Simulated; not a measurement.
# V_Ga-O_N in GaN (F-43m), charge +1

Wanted: the geometry of V_Ga-O_N at charge +1 in GaN (F-43m), and the states that it brings. We take a cell of 54 host atoms with 1 site emptied and O put on another atom's site.

Program: an electronic-structure code. Level of theory: plane-wave PAW DFT, r2SCAN; relaxation and single points of a defect supercell at fixed charge in a uniform background. Results are calculated unless marked as measured.

## 1. The starting structure

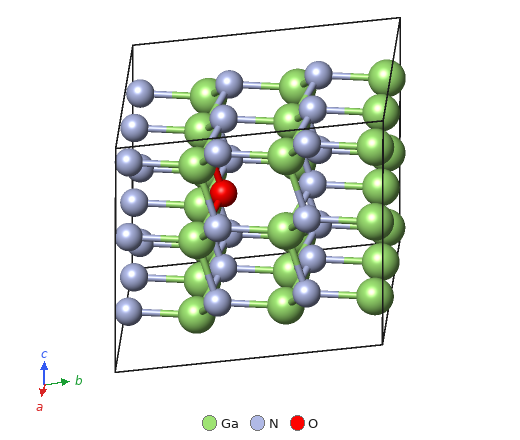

Start, viewed slightly off an axis; gallium green, nitrogen light blue, oxygen red.

The cell holds 53 atoms: 26 Ga, 26 N and 1 O. Its edges and angles: a = 9.542 Å, b = 9.542 Å, c = 9.542 Å, α = 60.0°, β = 60.0°, γ = 60.0°. It derives from GaN (space group F-43m). Nearest the centre at fractional (0.375, 0.542, 0.708): O30 at 0.97 Å, Ga46 at 2.45 Å, N34 at 2.45 Å, Ga29 at 2.45 Å, Ga25 at 2.45 Å, N18 at 2.45 Å, N35 at 2.45 Å, N28 at 3.33 Å. The cell carries charge +1.

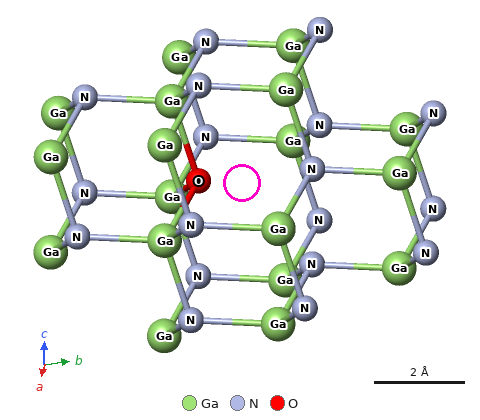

The atoms within 5 Å of the centre. A ring marks the centre wherever it is empty.

As a file:

```xyz
53
Lattice="0.0000 6.7473 6.7473 6.7473 0.0000 6.7473 6.7473 6.7473 0.0000" Properties=species:S:1:pos:R:3 pbc="T T T"
Ga    0.0000    0.0000    0.0000
N     1.1245    1.1245    1.1245
Ga    2.2491    2.2491    0.0000
N     3.3736    3.3736    1.1245
Ga    4.4982    4.4982    0.0000
N     5.6227    5.6227    1.1245
Ga    2.2491    0.0000    2.2491
N     3.3736    1.1245    3.3736
Ga    4.4982    2.2491    2.2491
N     5.6227    3.3736    3.3736
Ga    6.7473    4.4982    2.2491
N     7.8718    5.6227    3.3736
Ga    4.4982    0.0000    4.4982
N     5.6227    1.1245    5.6227
Ga    6.7473    2.2491    4.4982
N     7.8718    3.3736    5.6227
Ga    8.9964    4.4982    4.4982
N    10.1209    5.6227    5.6227
Ga    0.0000    2.2491    2.2491
N     1.1245    3.3736    3.3736
Ga    2.2491    4.4982    2.2491
N     3.3736    5.6227    3.3736
Ga    4.4982    6.7473    2.2491
N     5.6227    7.8718    3.3736
Ga    2.2491    2.2491    4.4982
N     3.3736    3.3736    5.6227
Ga    4.4982    4.4982    4.4982
N     5.6227    5.6227    5.6227
Ga    6.7473    6.7473    4.4982
O     7.8718    7.8718    5.6227
Ga    4.4982    2.2491    6.7473
N     5.6227    3.3736    7.8718
Ga    6.7473    4.4982    6.7473
N     7.8718    5.6227    7.8718
N    10.1209    7.8718    7.8718
Ga    0.0000    4.4982    4.4982
N     1.1245    5.6227    5.6227
Ga    2.2491    6.7473    4.4982
N     3.3736    7.8718    5.6227
Ga    4.4982    8.9964    4.4982
N     5.6227   10.1209    5.6227
Ga    2.2491    4.4982    6.7473
N     3.3736    5.6227    7.8718
Ga    4.4982    6.7473    6.7473
N     5.6227    7.8718    7.8718
Ga    6.7473    8.9964    6.7473
N     7.8718   10.1209    7.8718
Ga    4.4982    4.4982    8.9964
N     5.6227    5.6227   10.1209
Ga    6.7473    6.7473    8.9964
N     7.8718    7.8718   10.1209
Ga    8.9964    8.9964    8.9964
N    10.1209   10.1209   10.1209
```

Known beforehand: the electronic dielectric constant, 6.00, and the static one, 10.56, computed on the host (DFPT, PBEsol, on the r2SCAN cell), and a cell off the functional's own equilibrium shifts the ionic part.

The cell's shortest repeat is 9.5 Å.

The run is spin-polarised, with the moment locked to 1 μB.

## 2. Relaxation, r2SCAN

Each atom starts 0.05 Å or so off its site in a random direction: a symmetric start keeps its symmetry, and would miss off-centre moves and Jahn–Teller distortions. Forces are taken on a 2×2×2 shifted mesh. The cell holds 1 electron fewer than the neutral one, with a uniform background that keeps it neutral on the whole. The electron count is odd, so at least one spin is unpaired; this run locks the moment at 1 μB.

Input file qp1_M1.relax/input.yaml:

```yaml
crystal:
  lattice:
    - [0.0, 6.74729083, 6.74729083]
    - [6.74729083, 0.0, 6.74729083]
    - [6.74729083, 6.74729083, 0.0]
  atoms:
    - { symbol: Ga, position: [0.0, 0.0, 0.0] }
    - { symbol: "N", position: [0.08333333, 0.08333333, 0.08333333] }
    - { symbol: Ga, position: [0.0, 0.0, 0.33333333] }
    - { symbol: "N", position: [0.08333333, 0.08333333, 0.41666667] }
    - { symbol: Ga, position: [0.0, 0.0, 0.66666667] }
    - { symbol: "N", position: [0.08333333, 0.08333333, 0.75] }
    - { symbol: Ga, position: [0.0, 0.33333333, 0.0] }
    - { symbol: "N", position: [0.08333333, 0.41666667, 0.08333333] }
    - { symbol: Ga, position: [0.0, 0.33333333, 0.33333333] }
    - { symbol: "N", position: [0.08333333, 0.41666667, 0.41666667] }
    - { symbol: Ga, position: [0.0, 0.33333333, 0.66666667] }
    - { symbol: "N", position: [0.08333333, 0.41666667, 0.75] }
    - { symbol: Ga, position: [0.0, 0.66666667, 0.0] }
    - { symbol: "N", position: [0.08333333, 0.75, 0.08333333] }
    - { symbol: Ga, position: [0.0, 0.66666667, 0.33333333] }
    - { symbol: "N", position: [0.08333333, 0.75, 0.41666667] }
    - { symbol: Ga, position: [0.0, 0.66666667, 0.66666667] }
    - { symbol: "N", position: [0.08333333, 0.75, 0.75] }
    - { symbol: Ga, position: [0.33333333, 0.0, 0.0] }
    - { symbol: "N", position: [0.41666667, 0.08333333, 0.08333333] }
    - { symbol: Ga, position: [0.33333333, 0.0, 0.33333333] }
    - { symbol: "N", position: [0.41666667, 0.08333333, 0.41666667] }
    - { symbol: Ga, position: [0.33333333, 0.0, 0.66666667] }
    - { symbol: "N", position: [0.41666667, 0.08333333, 0.75] }
    - { symbol: Ga, position: [0.33333333, 0.33333333, 0.0] }
    - { symbol: "N", position: [0.41666667, 0.41666667, 0.08333333] }
    - { symbol: Ga, position: [0.33333333, 0.33333333, 0.33333333] }
    - { symbol: "N", position: [0.41666667, 0.41666667, 0.41666667] }
    - { symbol: Ga, position: [0.33333333, 0.33333333, 0.66666667] }
    - { symbol: O, position: [0.41666667, 0.41666667, 0.75] }
    - { symbol: Ga, position: [0.33333333, 0.66666667, 0.0] }
    - { symbol: "N", position: [0.41666667, 0.75, 0.08333333] }
    - { symbol: Ga, position: [0.33333333, 0.66666667, 0.33333333] }
    - { symbol: "N", position: [0.41666667, 0.75, 0.41666667] }
    - { symbol: "N", position: [0.41666667, 0.75, 0.75] }
    - { symbol: Ga, position: [0.66666667, 0.0, 0.0] }
    - { symbol: "N", position: [0.75, 0.08333333, 0.08333333] }
    - { symbol: Ga, position: [0.66666667, 0.0, 0.33333333] }
    - { symbol: "N", position: [0.75, 0.08333333, 0.41666667] }
    - { symbol: Ga, position: [0.66666667, 0.0, 0.66666667] }
    - { symbol: "N", position: [0.75, 0.08333333, 0.75] }
    - { symbol: Ga, position: [0.66666667, 0.33333333, 0.0] }
    - { symbol: "N", position: [0.75, 0.41666667, 0.08333333] }
    - { symbol: Ga, position: [0.66666667, 0.33333333, 0.33333333] }
    - { symbol: "N", position: [0.75, 0.41666667, 0.41666667] }
    - { symbol: Ga, position: [0.66666667, 0.33333333, 0.66666667] }
    - { symbol: "N", position: [0.75, 0.41666667, 0.75] }
    - { symbol: Ga, position: [0.66666667, 0.66666667, 0.0] }
    - { symbol: "N", position: [0.75, 0.75, 0.08333333] }
    - { symbol: Ga, position: [0.66666667, 0.66666667, 0.33333333] }
    - { symbol: "N", position: [0.75, 0.75, 0.41666667] }
    - { symbol: Ga, position: [0.66666667, 0.66666667, 0.66666667] }
    - { symbol: "N", position: [0.75, 0.75, 0.75] }
  host:
    repeats: [3, 3, 3]
    atoms:
      - { symbol: Ga, position: [0.0, 0.0, 0.0] }
      - { symbol: "N", position: [0.25, 0.25, 0.25] }
total_charge: 1
basis:
  ecutwfc: 500
  xc_grid: 2
hamiltonian:
  xc: r2scan
  pseudopotentials: { kind: paw, paw: { folder: soft_1 } }
kpoints:
  mp_grid: { grid: [2, 2, 2], shift: [0.5, 0.5, 0.5] }
magnetization:
  spin_polarized: true
  initial_magnetization: 1
  spin_locking: { lock_magnetization: hard }
scf:
  occupations: { method: fixed }
  max_iter: 100
output:
  forces: true
  charged_corrections:
    epsilon: 6.0
    static_epsilon: 10.56
    defect_position: [0.375, 0.541667, 0.708333]
relax:
  f_tol: 0.02
  max_steps: 80
  random_displacement: { amplitude: 0.05, seed: 7082 }
checkpoint:
  write: "../qp1_M1.relax.run"
  compress: false
  write_wavefunctions: true
  write_every: 100000
```

On the command line:

```sh
dft run input.yaml --threads 4 --pin off --max-ram 15073MiB --backend cpu --events-out ev --progress --plain --runs-dir out
```

Numbers of over 12 decimals in the logs are rounded to 6 here.

Log:

```text
[... repeated set-up lines and file paths are left out, and long positions are rounded to six places ...]
Warning: This run holds its total moment fixed (magnetization.spin_locking.lock_magnetization: hard) and mixes its density by anderson or broyden (scf.mixing.algorithm, typed or taken by auto). [...]
Engine: dft, aarch64-unknown-linux-gnu
Pseudopotentials: kind: paw
Pseudopotential: Ga, paw, valence charge 13, recommended cutoff 500 eV (meta_gga), soft_1/Ga.paw
Pseudopotential: N, paw, valence charge 5, recommended cutoff 500 eV (meta_gga), soft_1/N.paw
Pseudopotential: O, paw, valence charge 6, recommended cutoff 500 eV (meta_gga), soft_1/O.paw
Functional definition: r2SCAN
  parameter k0 = 0.174
  parameter k1 = 0.065
  parameter a1 = 4.9479
  exchange = r2scan_x(k0 = k0, k1 = k1, a1 = a1)
  correlation = r2scan_c
Crystal: 53 atoms, lattice volume = 614.353 Å³
Basis set: ecut = 500 eV, 15593 PW (Γ), exchange–correlation on 144×144×144 points (8 copies of the dense FFT grid, shifted against one another)
Bands: 290, of which v1, the nominal top of the filled ones, is band 237 counted from 1 (236 counted from 0)
Symmetry: 1 space group operations
k-points: 4 of 8 (time reversal used)
Non-local potential: Ga, projectors of the file, l = 0: 2, l = 1: 2, l = 2: 3, l = 3: 1
Non-local potential: N, projectors of the file, l = 0: 2, l = 1: 2, l = 2: 1
Non-local potential: O, projectors of the file, l = 0: 2, l = 1: 2, l = 2: 1
PAW form: soft (Blöchl's): semilocal exchange-correlation on the pseudo side does not see the compensation charge
PAW frozen core: Ga, regenerated for the run's functional (the file was generated under x = pbe(κ = 0.804, μ = 0.219515), c = pbe(β = 0.066725))
PAW frozen core: N, regenerated for the run's functional (the file was generated under x = pbe(κ = 0.804, μ = 0.219515), c = pbe(β = 0.066725))
PAW frozen core: O, regenerated for the run's functional (the file was generated under x = pbe(κ = 0.804, μ = 0.219515), c = pbe(β = 0.066725))
PAW one-centre angular grid: Ga, 590 points (default); XC on 160 Gauss nodes
PAW one-centre angular grid: N, 302 points (default); XC on 160 Gauss nodes
PAW one-centre angular grid: O, 302 points (default); XC on 160 Gauss nodes
Initial density: superposition of atomic densities (chi_scale 0.1, normalization cell, long waves kept (reshape's long-wave potential 0.37 eV rms))
Starting moments: Σ|m| = 1 μB on 53 of 53 sites
Initial wavefunctions: pseudopotential atomic-orbital guess
Functional: x = r2scan, c = r2scan; τ floored in thin density (d = 2e-4 eV/Å³)
SCF iter   1: F=—  HF=-109174.569124 eV  |F-HF|=—  |Δ(HF+E_count)|=         —  Δρ=6.78e-2 (↑6.59e-2 ↓6.78e-2)  dr2=1.07e2  dr2_τ=2.04e0  dr2_m=2.15e-1  M=1.000 μB ∫|m|=1.072 μB  β_m=1.20  ethr=3.10e-3  ⟨swp⟩=4.0  Hψ=6218  notcnv=0  defer=396
preconditioner: auto → Resta (q_TF=auto, 2.612 Å⁻¹)  ε∞=4.3  [insulator: Δε(μ)=0.115 eV  Ē_g=17.839 eV  n_scr=168 (ndim 8)  ℏωp=32.6 eV  f_vac=0.001  ε∞_Penn≈4.3]
spin=Collinear: Resta preconditioning applied to the charge; magnetization (m = ρ↑ − ρ↓) channel mixes plain (no charge-response kernel on spin).
SCF iter   2: F=—  HF=-109160.476427 eV  |F-HF|=—  |Δ(HF+E_count)|=    1.41e1  Δρ=4.12e-2 (↑4.12e-2 ↓4.09e-2)  dr2=3.04e1  dr2_τ=4.14e-1  dr2_m=1.16e-2  M=1.000 μB ∫|m|=1.197 μB  β_m=1.20  ethr=3.10e-3  ⟨swp⟩=3.0  Hψ=4466  notcnv=0  defer=410  κ⁻¹=1.0e0(r=1)
SCF iter   3: F=—  HF=-109157.604007 eV  |F-HF|=—  |Δ(HF+E_count)|=    2.87e0  Δρ=2.70e-2 (↑2.62e-2 ↓2.70e-2)  dr2=1.16e1  dr2_τ=6.96e-2  dr2_m=2.00e-2  M=1.000 μB ∫|m|=1.439 μB  β_m=1.20  ethr=3.10e-3  ⟨swp⟩=2.0  Hψ=4293  notcnv=0  defer=408  κ⁻¹=1.2e-1(r=2)
SCF iter   4: F=—  HF=-109156.841909 eV  |F-HF|=—  |Δ(HF+E_count)|=   7.62e-1  Δρ=1.42e-2 (↑1.42e-2 ↓1.34e-2)  dr2=3.11e0  dr2_τ=5.21e-2  dr2_m=2.41e-2  M=1.000 μB ∫|m|=2.183 μB  β_m=1.20  ethr=2.45e-3  ⟨swp⟩=2.0  Hψ=4138  notcnv=0  defer=412  κ⁻¹=4.7e-2(r=3)
SCF iter   5: F=—  HF=-109156.699856 eV  |F-HF|=—  |Δ(HF+E_count)|=   1.42e-1  Δρ=9.39e-3 (↑9.39e-3 ↓9.26e-3)  dr2=1.56e0  dr2_τ=1.68e-2  dr2_m=1.79e-2  M=1.000 μB ∫|m|=2.607 μB  β_m=1.20  ethr=6.58e-4  ⟨swp⟩=2.5  Hψ=2799  notcnv=0  defer=412  κ⁻¹=7.2e-3(r=4)
SCF iter   6: F=—  HF=-109156.637025 eV  |F-HF|=—  |Δ(HF+E_count)|=   6.28e-2  Δρ=6.93e-3 (↑6.93e-3 ↓4.61e-3)  dr2=5.17e-1  dr2_τ=1.33e-2  dr2_m=9.76e-2  M=1.000 μB ∫|m|=2.567 μB  β_m=1.20  ethr=3.29e-4  ⟨swp⟩=2.6  Hψ=3876  notcnv=0  defer=412  κ⁻¹=4.2e-3(r=5)
SCF iter   7: F=—  HF=-109156.768127 eV  |F-HF|=—  |Δ(HF+E_count)|=   1.31e-1  Δρ=8.90e-3 (↑8.90e-3 ↓3.98e-3)  dr2=6.69e-1  dr2_τ=1.53e-2  dr2_m=1.68e-1  M=1.000 μB ∫|m|=2.704 μB  β_m=1.20  ethr=1.09e-4  ⟨swp⟩=2.8  Hψ=3944  notcnv=0  defer=412  κ⁻¹=6.5e-4(r=6)
SCF iter   8: F=—  HF=-109156.822683 eV  |F-HF|=—  |Δ(HF+E_count)|=   5.46e-2  Δρ=8.52e-3 (↑8.52e-3 ↓3.99e-3)  dr2=6.23e-1  dr2_τ=1.45e-2  dr2_m=1.59e-1  M=1.000 μB ∫|m|=2.793 μB  β_m=1.20  ethr=1.09e-4  ⟨swp⟩=2.0  Hψ=3857  notcnv=0  defer=402  κ⁻¹=2.0e-5(r=7)
SCF iter   9: F=—  HF=-109157.089862 eV  |F-HF|=—  |Δ(HF+E_count)|=   2.67e-1  Δρ=5.32e-3 (↑5.32e-3 ↓2.44e-3)  dr2=4.46e-1  dr2_τ=5.13e-3  dr2_m=3.71e-2  M=1.000 μB ∫|m|=3.114 μB  β_m=1.20  ethr=1.09e-4  ⟨swp⟩=3.9  Hψ=3851  notcnv=0  defer=412  κ⁻¹=1.5e-5(r=8)
[...]
relax step   5: F+E_penalty+E_count = -109159.31763491 eV  Δ(F+E_penalty+E_count) = -8.321e-8 eV  max|allowed force component| = 1.438e-2 eV/Å  Δτ_max = 0.0000 Å  (3 SCF iters, accepted)
NSCF: frozen V_eff on 4 k-points
the band table was solved once a step of the walk had ended and its energy, with any forces and stress, was formed, with the checks that follow a solve (9042 applications of the Hamiltonian). They found nothing against the state; [...]
iter 1 solved again at ethr=6.06e-12 eV; its pass at ethr=3.10e-3 eV (dr2=2.87e-8 eV) is discarded
SCF iter   1: F=—  HF=-109159.317635 eV  |F-HF|=—  |Δ(HF+E_count)|=         —  Δρ=1.18e-6 (↑1.18e-6 ↓1.15e-6)  dr2=2.87e-8  dr2_τ=2.92e-10  dr2_m=2.21e-10  M=1.000 μB ∫|m|=3.174 μB  β_m=1.20  ethr=6.06e-12  ⟨swp⟩=1.0  Hψ=6456  notcnv=0
SCF iter   2: F=-109159.317635 eV  HF=-109159.317635 eV  |F-HF|=1.58e-8  |Δ(HF+E_count)|=   1.43e-8  Δρ=9.10e-7 (↑9.10e-7 ↓9.10e-7)  dr2=1.87e-8  dr2_τ=1.16e-10  dr2_m=8.74e-12  M=1.000 μB ∫|m|=3.174 μB  ethr=6.06e-12  ⟨swp⟩=2.0  Hψ=4244  notcnv=0
SCF 6 converged in 2 iterations: F = -109159.317635 eV  dr2 = 1.87e-8
NSCF: frozen V_eff on 4 k-points
the band table was solved once a step of the walk had ended and its energy, with any forces and stress, was formed, with the checks that follow a solve (7101 applications of the Hamiltonian). They found nothing against the state; [...]
SCF converged after 2 iterations
Stability not checked: this state was not tested for a lower state beside it, because the mixer in use, unlike msr1, does not test its closes by its own steps (another_mixer; see scf.mixing.algorithm and scf.lower_state_search)
Magnetization: 1.0000 μB (237.0000 up, 236.0000 down)
Absolute magnetization: 3.1822 μB (∫|ρ↑−ρ↓|, with the PAW one-centre terms)
Spin contamination: 0.9583 ħ² per cell (⟨S²⟩ above its minimum at these occupations)
Per-site moments (μB) at R_I (Å): [(-6.196803977613794e-7, 0.802380), (-0.00264079, 0.801820), (-8.14945077831549e-6, 0.802419), [... 50 left out ...]
Free energy (F): -109159.317635 eV
Harris-Foulkes:  -109159.317635 eV  (|F-HF|=1.58e-8)
Internal energy: -109159.317635 eV  (E = F + TS)
E sigma→0 (E₀):  -109159.317635 eV
Fermi energy:    8.882367 (↑ 8.857234, ↓ 8.882367) eV
--- Per-component energies (eV) ---
  E_band       = -603.088832
  E_kinetic    = 6402.270223
  E_local      = -39090.258298  (includes V_loc(G=0)·N_el)
  E_nonlocal   = -1323.525198
  E_hartree    = 24364.987346
  E_xc         = -3069.858276
  E_vxc        = -3723.596409  (∫ρ·V_xc dr)
  E_paw        = -55842.320024  (= ΣΔE_a)
  E_vpaw       = -11802.224128  (= ΣTr[D̂ρ^β])
  E_aug_tail   = 0.000702  (compensation charges beyond the density's cutoff)
  E_vtau       = 204.270935  (kinetic-family band-sum trace: ∫τ·v_τ [+ j·A + Jᵃ·Aᵃ] dr)
  E_ewald      = -40582.833785
  E_core_change = -17.780325  (= ΣΔE_core)
  E_smearing   = -0.000000  (= −TS)
  E_closure    = -0.000000  (closes the sum)
  E_deformation_potential = 17.577665  (in the stress; not in F)
  Σ components = -109159.317635   (vs F -109159.317635, Δ=0.00e0)
--- Forces (eV/Å), atoms counted from 1 ---
  atom   1  Ga     0.00039030     0.00031275    -0.00241560
  atom   2  N     -0.00371475     0.00578384     0.00193681
  [... 9 atoms left out ...]
  atom  12  N      0.00377887    -0.00376406    -0.00127623
  [... 5 atoms left out ...]
  atom  18  N      0.01009426    -0.01239790    -0.00783066
  [... 6 atoms left out ...]
  atom  25  Ga     0.00996791    -0.01239435     0.00942210
  [... 2 atoms left out ...]
  atom  28  N     -0.00337975    -0.00118354     0.00258996
  atom  29  Ga     0.01011691    -0.01445497     0.00726641
  atom  30  O     -0.00329264     0.00495849     0.00138577
  [... 2 atoms left out ...]
  atom  33  Ga    -0.00169624    -0.00011972    -0.01326605
  atom  34  N     -0.00992632    -0.01273879     0.00944043
  atom  35  N      0.01254134     0.01194435     0.01020939
  [... 10 atoms left out ...]
  atom  46  Ga     0.01098944    -0.00847457     0.00667146
  [... 7 atoms left out ...]
  max |Σ_I F_I| component: 4.55e-3 eV/Å
--- Charged-cell corrections in eV (Makov–Payne, q = +1.000 e, ε = 10.560) ---
  F (periodic)     = -109159.317635  (uncorrected; the corrections below are reported, never added to it)
  E_corr1          = +0.231646  (monopole, q²α_M/2εL)
  F Makov-Payne    = -109159.085989  (F + E_corr1; no measured alignment; for a localised charge, not one spread in a band: unchecked)
  no potential alignment in this run, which stands beside a crystal: run the host's input off dft write-host-input, and read the two finished runs by dft place-levels (neither reads a slab, a wire or a sheet, whose cell leaves a vacuum)
--- Band table (eV; the first three rows and the last of 8) ---
  k-point 0 ↑: bands = ["-10.5070", "-7.7068", "-7.3086", "-7.1514", [... 282 left out ...] "18.3270", "18.3596", "18.5005", "18.6888"]
  k-point 1 ↑: bands = ["-10.5067", "-7.5523", "-7.4059", "-7.2301", [... 282 left out ...] "18.1439", "18.1833", "18.2555", "18.7969"]
  [... further k-points left out ...]
--- Relaxed structure (5 steps of the walk, 5 accepted, 0 SCFs on fresh bases) ---
  F+E_penalty+E_count = -109159.31763491 eV   max|allowed force component| = 1.438e-2 eV/Å
  atoms:
    - { symbol: Ga, position: [5.551211212328534e-5, 0.000372, 4.302394297974615e-6] }
    - { symbol: N, position: [0.083866, 0.083068, 0.083181] }
    [... 9 atoms left out ...]
    - { symbol: N, position: [0.085133, 0.416196, 0.750122] }
    [... 5 atoms left out ...]
    - { symbol: N, position: [0.051643, 0.761702, 0.760001] }
    [... 6 atoms left out ...]
    - { symbol: Ga, position: [0.333104, 0.332111, 0.002118] }
    [... 2 atoms left out ...]
    - { symbol: N, position: [0.417292, 0.416370, 0.417955] }
    - { symbol: Ga, position: [0.333164, 0.332095, 0.665958] }
    - { symbol: O, position: [0.424119, 0.394940, 0.757113] }
    [... 2 atoms left out ...]
    - { symbol: Ga, position: [0.331318, 0.664538, 0.333237] }
    - { symbol: N, position: [0.427218, 0.761827, 0.384612] }
    - { symbol: N, position: [0.427166, 0.761855, 0.759650] }
    [... 10 atoms left out ...]
    - { symbol: Ga, position: [0.669165, 0.332024, 0.666041] }
    [... 7 atoms left out ...]
```

It took 12 min on 4 threads of Arm Neoverse V2, shared host; peak memory 5.9 GiB.

[end of part 1 of 2]

[Logs are printed without paths, hosts, clocks, repeated set-up lines and the standing remarks that a program may print on its own settings, such as how far it seeks lower states.]

[Hosts, paths, dates, database ids (printed as entryN), source tags and the programs' standing remarks are cut or masked in the printed files.]

[A defect's name tells the site on which it was built; relaxed atoms can leave that site.]

[For some hosts the program warned that the k-mesh of the response run may be too coarse for force constants and the static dielectric constant; such warnings are not shown here.]
